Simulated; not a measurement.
**C$_{2}$H$_{9}$FN$_{2}$Si (SMILES CC(F)[SiH](N)N): density, localisation and related maps**

Input

```
crystal:
  periodic: [false, false, false]
  atoms:
    - { symbol: C, position_ang: [0.5203, -2.1383, -0.0764] }
    - { symbol: C, position_ang: [0.571, -0.6893, -0.6562] }
    - { symbol: F, position_ang: [0.2575, -0.7603, -2.0069] }
    - { symbol: Si, position_ang: [-0.4731, 0.599, 0.0997] }
    - { symbol: "N", position_ang: [-0.5033, 2.1065, -0.6433] }
    - { symbol: "N", position_ang: [-0.0796, 1.166, 1.6256] }
    - { symbol: H, position_ang: [-0.5102, -2.4984, -0.2157] }
    - { symbol: H, position_ang: [1.1937, -2.7458, -0.6282] }
    - { symbol: H, position_ang: [0.7245, -2.1049, 1.0199] }
    - { symbol: H, position_ang: [1.6158, -0.3469, -0.5566] }
    - { symbol: H, position_ang: [-1.967, 0.1773, 0.2252] }
    - { symbol: H, position_ang: [0.4748, 2.4551, -0.5949] }
    - { symbol: H, position_ang: [-0.7908, 2.0345, -1.6262] }
    - { symbol: H, position_ang: [-0.5842, 0.6215, 2.3601] }
    - { symbol: H, position_ang: [-0.4714, 2.0734, 1.7033] }
basis:
  gaussian: { orbitals: def2-SVP }
hamiltonian:
  xc: pbe0
relax:
  f_tol: 0.015
  max_steps: 40
output:
  orbitals: {}
```

Command:

```sh
dft run input.yaml --threads 2 --pin off --max-ram 3072MiB --backend cpu --events-out ev --progress --plain --runs-dir out
```

The fields are those of the relaxed geometry.

All numbers below come from RKS PBE0/def2-SVP.

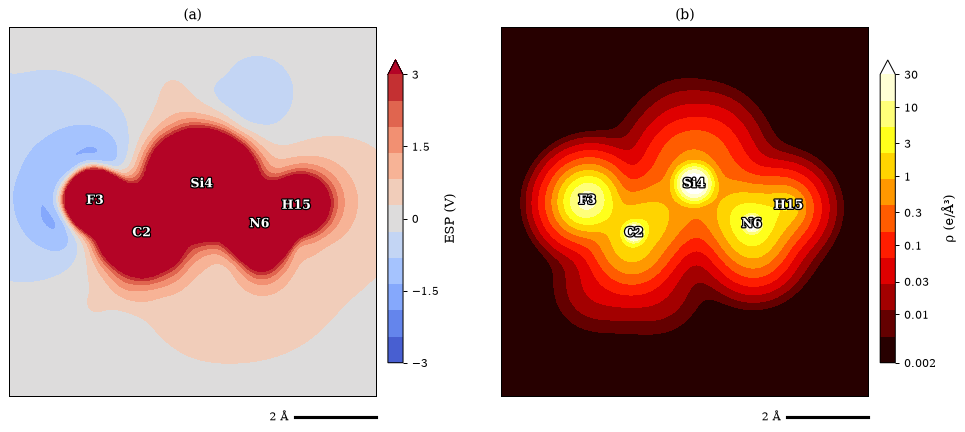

Figure 1. (a) molecular electrostatic potential; (b) electron density on the plane of atoms C2, Si4 and N6.

### What do the fields say about this system?

The section cuts through C, F, Si, N and H sites.
C–F (1.40 Å): the density is about 2 e/Å³ at the midpoint, with its minimum of 1.5 e/Å³ about 0.5 Å from C.
Si–N (1.73 Å): ρ is about 1.1 e/Å³ halfway.
C–Si (1.91 Å): ρ is about 0.97 e/Å³ halfway.
N–H (1.01 Å): ρ is about 2.7 e/Å³ halfway.
In this plane, outside the dense part of the molecule, the potential is most negative (−1.4 V) near F3.

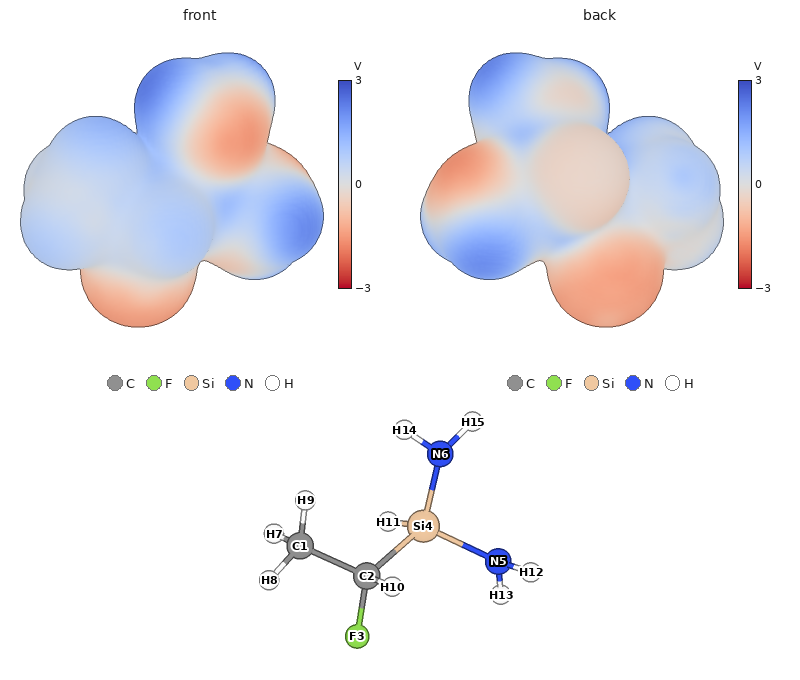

Figure 2. The electrostatic potential painted on the density surface at 0.004 e/bohr³, seen from the front and from behind; red is negative and blue positive. The bare structure is drawn below in the same view.

### Which sites attract a positive test charge, and which a negative one?

A positive charge is drawn to the negative regions and a negative charge to the positive ones. The most negative region (about −1.5 V, or −35 kcal/mol for a unit charge) lies over N5 and N6, the most positive (about +2.2 V, or +51 kcal/mol for a unit charge) over H14.

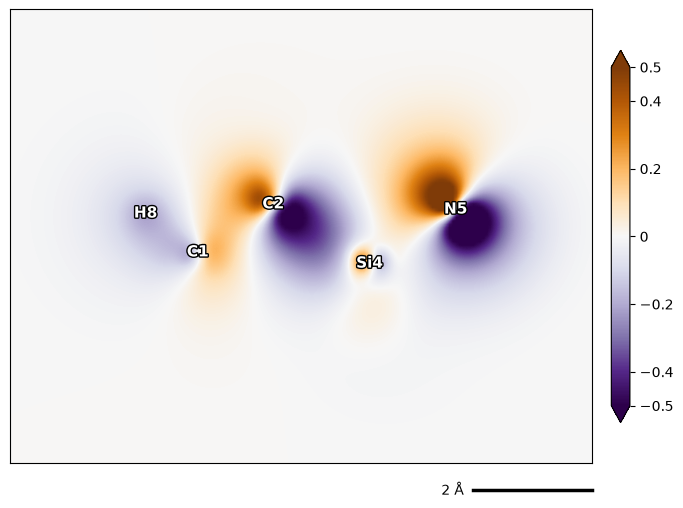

Figure 3. The HOMO on the plane of atoms C1, C2 and Si4 (values in Å⁻³ᐟ²; the overall sign is arbitrary).

### Describe this orbital and give its energy.

It lies mainly on N5 (about 35 %), C2 (about 15 %), Si4 (about 15 %) and N6 (about 10 %). Its energy is −6.91 eV.

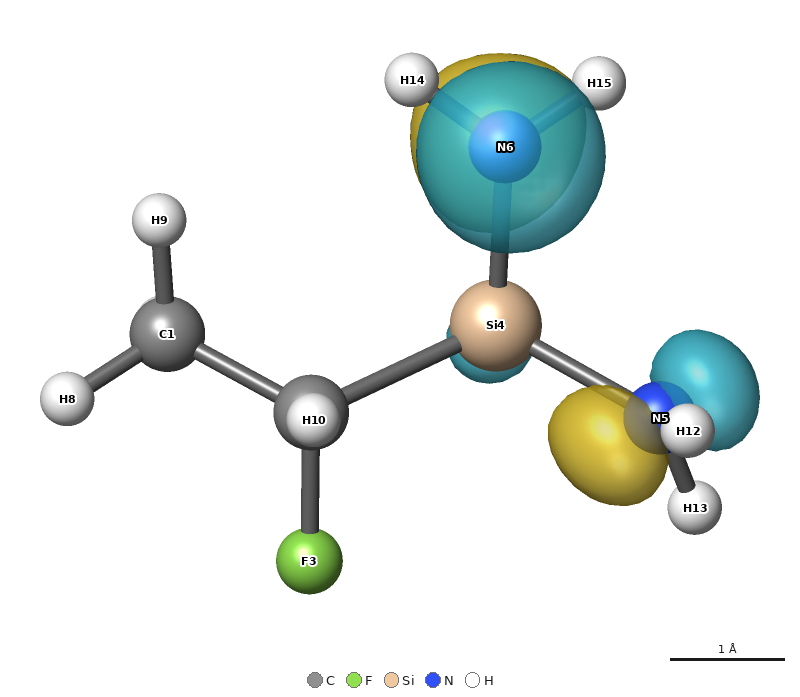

Figure 4. The HOMO−1 at ±0.2 Å⁻³ᐟ² (yellow and cyan are the two phases), seen across its widest extent.

### What is the character of this orbital?

It lies mainly on N6 (about 55 %) and N5 (about 15 %); largely a combination of lone pairs on N6 and N5. Its energy is −7.24 eV.

Cost: the PBE0/def2-SVP relaxation behind this (15 atoms in its input) took 46 s on 2 threads of Arm Neoverse V2, with a peak memory of 0.37 GiB. The host was shared, and the program was a development build.
